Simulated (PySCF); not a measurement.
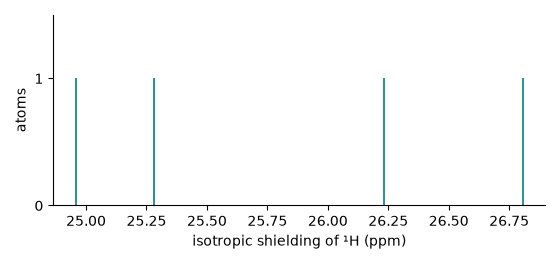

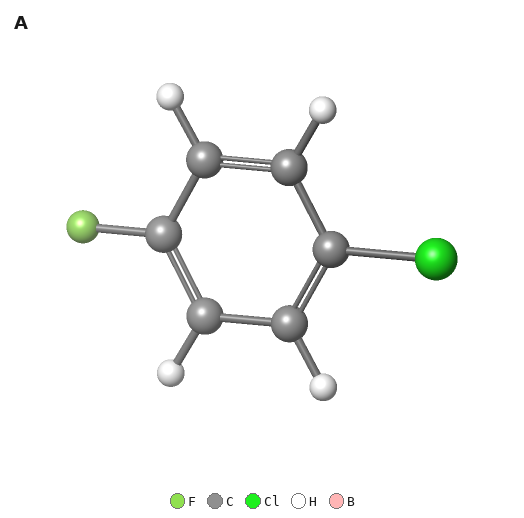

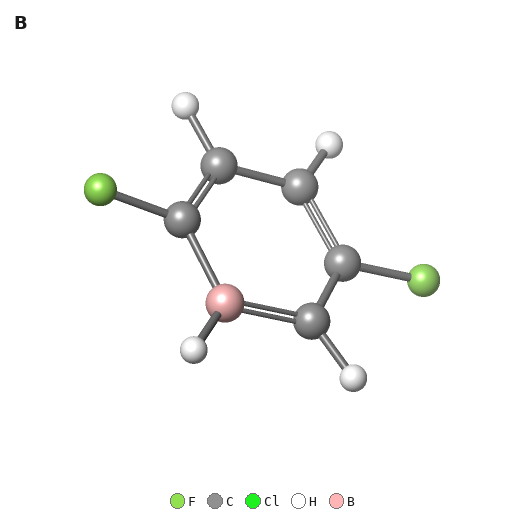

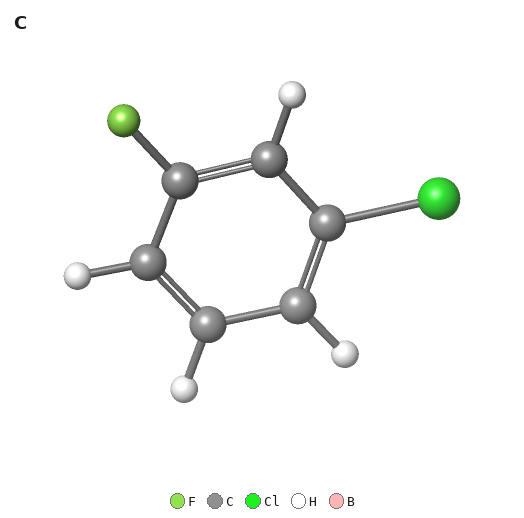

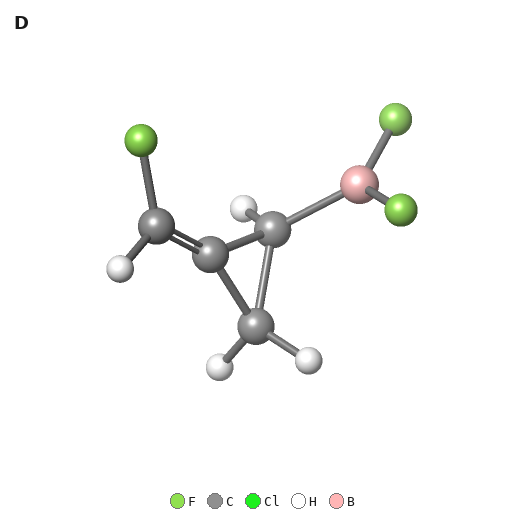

The sticks are computed shieldings of one of the molecules, for one fixed geometry (GFN2-xTB) with near-equal lines merged to their mean. Low shielding means a high chemical shift. Method: GIAO PBE0/pcSseg-1 NMR shielding, non-relativistic, gas phase (PySCF 2.14.0).

Question: Match the spectrum to a structure.

Answer: B, `Fc1[bH-]cc(F)cc1`. Its 4 H atoms give lines at 24.96, 25.28, 26.23, 26.81 ppm.

The geometry is semi-empirical. Around B such bond lengths and angles can be off by a tenth of an ångström or more and by several degrees, and values that hang on the shape move with them.

Time and hardware: 4 timed runs behind this (PBE0/pcSseg-1 NMR shielding; inputs of 12 atoms) needed 14 to 24 s of wall time each, on one thread (processor not recorded).
